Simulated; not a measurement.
Redistribution: C3H5F + CH3FO → C2H2F2 + C2H6O

Species: C3H5F `C/C=C/F`, singlet; CH3FO `OCF`, singlet; C2H2F2 (1,2-difluoroethene) `F/C=C/F`, singlet; C2H6O (ethanol) `CCO`, singlet. The partners trade CH3 for F; both sit on C, so the bond types are kept.

Shapes, held fixed at every level: PBE0-D4/def2-TZVP. Flexible molecules stand in one conformer, not always the lowest. Programs: an electronic-structure code. The zero-point and thermal change to 298 K, harmonic and unscaled (PBE0-D4/def2-TZVP), is -1.7 kJ/mol.

```json
{"level": "BHLYP-D4/def2-TZVPP", "kind": "global hybrid", "ΔH(298 K) (kJ/mol)": "+56.1", "less CCSD(T)/CBS estimate": "+0.9", "core time (sum over the molecules)": "17 s"}
{"level": "r2SCAN0-D4/def2-TZVPP", "kind": "global hybrid", "ΔH(298 K) (kJ/mol)": "+56.5", "less CCSD(T)/CBS estimate": "+1.3", "core time (sum over the molecules)": "22 s"}
{"level": "wB97M-V/def2-TZVPP", "kind": "range-separated hybrid", "ΔH(298 K) (kJ/mol)": "+53.7", "less CCSD(T)/CBS estimate": "-1.5", "core time (sum over the molecules)": "49 s"}
{"level": "wB97X-V/def2-TZVPP", "kind": "range-separated hybrid", "ΔH(298 K) (kJ/mol)": "+53.8", "less CCSD(T)/CBS estimate": "-1.4", "core time (sum over the molecules)": "39 s"}
{"level": "CCSD/def2-SVP", "kind": "coupled cluster or CI", "ΔH(298 K) (kJ/mol)": "+54.0", "less CCSD(T)/CBS estimate": "-1.2", "core time (sum over the molecules)": "–"}
{"level": "CCSD(T)/def2-TZVPP", "kind": "coupled cluster or CI", "ΔH(298 K) (kJ/mol)": "+55.2", "less CCSD(T)/CBS estimate": "0.0", "core time (sum over the molecules)": "3.5 min"}
{"level": "CCSD/def2-TZVPP", "kind": "coupled cluster or CI", "ΔH(298 K) (kJ/mol)": "+55.2", "less CCSD(T)/CBS estimate": "0.0", "core time (sum over the molecules)": "–"}
{"level": "CCSD(T)/CBS estimate", "kind": "coupled cluster or CI", "ΔH(298 K) (kJ/mol)": "+55.2", "less CCSD(T)/CBS estimate": "0.0", "core time (sum over the molecules)": "5.2 min"}
```

The highest level, CCSD(T)/CBS estimate, gives ΔH(298 K) = +55.2 kJ/mol; the levels span +53.7 to +56.5. The column of differences is taken from that level and isn't an error. No measured value is set beside it here. The CBS estimate extrapolates MP2 from def2-TZVPP and def2-QZVPP and adds CCSD(T) − MP2 in the triple-zeta set, cores frozen. Core time is wall time times threads, on shared x86 and Arm servers, and rough.

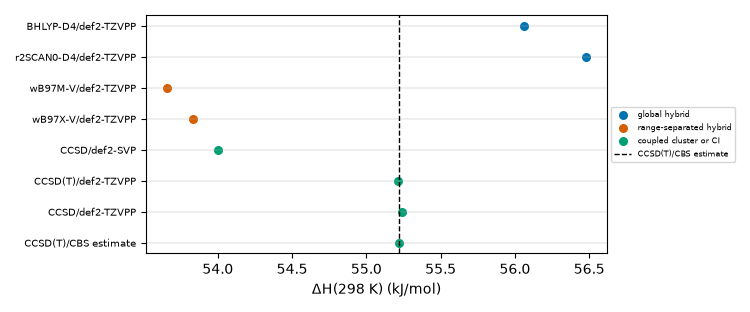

The values of the table, level by level.

Wall times with 6 to 9 atoms in the input, where recorded: CCSD(T)/def2-SVP single point (4 runs), 0.6 to 5.5 s each; BHLYP-D4/def2-TZVPP single point (4 runs), 0.65 to 3.9 s each; r2SCAN0-D4/def2-TZVPP single point (4 runs), 0.9 to 4.5 s each; wB97X-V/def2-TZVPP single point (4 runs), 1.4 to 8.6 s each; wB97M-V/def2-TZVPP single point (4 runs), 1.8 to 11 s each; CCSD(T)/def2-TZVPP single point (4 runs), 7.5 to 51 s each; PBE0-D4/def2-TZVP vibrational analysis (4 runs), 17 s to 2.3 min each. They ran on 2 to 4 threads of Intel Xeon Platinum 8488C (where recorded). The times give a sense of scale, and aren't a controlled comparison. Some hosts were shared, so the times are rough. The program was a development build.
